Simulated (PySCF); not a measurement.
**C$_{4}$H$_{9}$FGeO: density, localisation and related maps**

The calculation's input:

```
{"job": {"kind": "uv", "xc": "CAM-B3LYP", "basis": "def2-SVPD", "nstates": 8, "ntriplets": 3}, "charge": 0, "multiplicity": 1}
C     -0.811242     1.922338     0.208164
O      0.039746     0.875991    -0.188390
C     -0.288808    -0.427005     0.077930
C      0.668063    -1.322082    -0.144609
Ge     2.350974    -0.597516    -0.758143
C     -1.681436    -0.739543     0.556955
F     -1.820509    -2.078373     0.795128
H     -0.315748     2.837071    -0.113163
H     -1.792589     1.859113    -0.271912
H     -0.938444     1.951990     1.294917
H      0.474014    -2.368863     0.006145
H      2.198619     0.099296    -2.067979
H      2.895042     0.386487     0.221957
H      3.359607    -1.688978    -0.928274
H     -1.912799    -0.227048     1.499758
H     -2.432090    -0.473935    -0.199896
```

Run with:

```sh
OMP_NUM_THREADS=1 python probes_run.py task.json out
```

Geometry: GFN2-xTB.

Level of theory: CAM-B3LYP/def2-SVPD, SCF density, gas phase (PySCF 2.14.0).

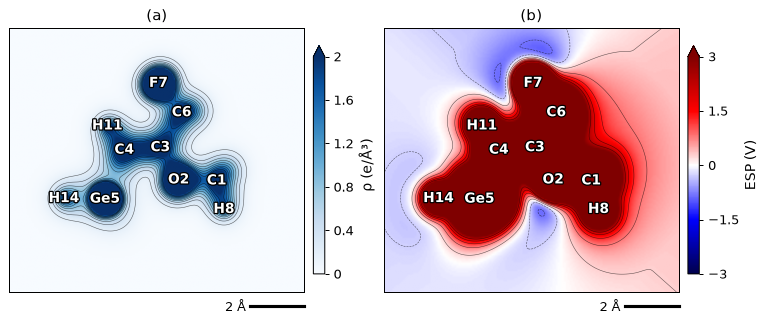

Figure 1. (a) electron density; (b) electrostatic potential on the plane of atoms C3, C4 and H11.

### Read the bonding off the picture.

- The section cuts through C, O, Ge, F and H sites.
- C–C (1.33 Å): ρ is about 2.3 e/Å³ halfway.
- C–F (1.37 Å): ρ at the midpoint is about 2.2 e/Å³, with its minimum of 1.6 e/Å³ about 0.5 Å from C.
- C–O (1.37 Å): ρ is about 2.3 e/Å³ halfway, with its minimum of 1.9 e/Å³ about 0.5 Å from C.
- C–Ge (1.93 Å): the density is about 0.91 e/Å³ at the midpoint.
- C–H (1.08 Å): ρ at the midpoint is about 2 e/Å³.
- In this plane, outside the dense part of the molecule, the potential is most negative (−0.9 V) near F7.

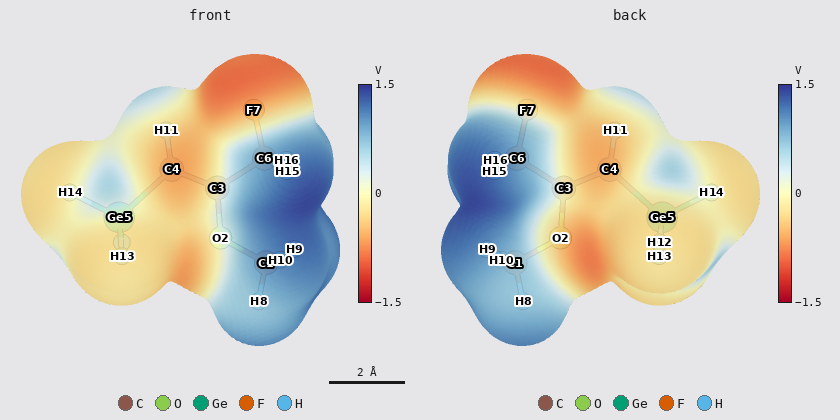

Figure 2. The electrostatic potential painted on the density surface at 0.002 e/bohr³, seen from the front and from behind; red is negative and blue positive.

### Which sites attract a positive test charge, and which a negative one?

A positive charge is drawn to the negative regions and a negative charge to the positive ones. The most negative region (about −0.9 V, or −21 kcal/mol for a unit charge) lies over F7, the most positive (about +1.4 V, or +32 kcal/mol for a unit charge) over H9, H10, H15 and H16.

Run time: the TDDFT CAM-B3LYP/def2-SVPD run behind this (16 atoms in its input) needed 3.2 min on one thread of Intel Xeon at 2.5 GHz, with a peak memory of 1.1 GiB. The host was shared, so the time is rough.
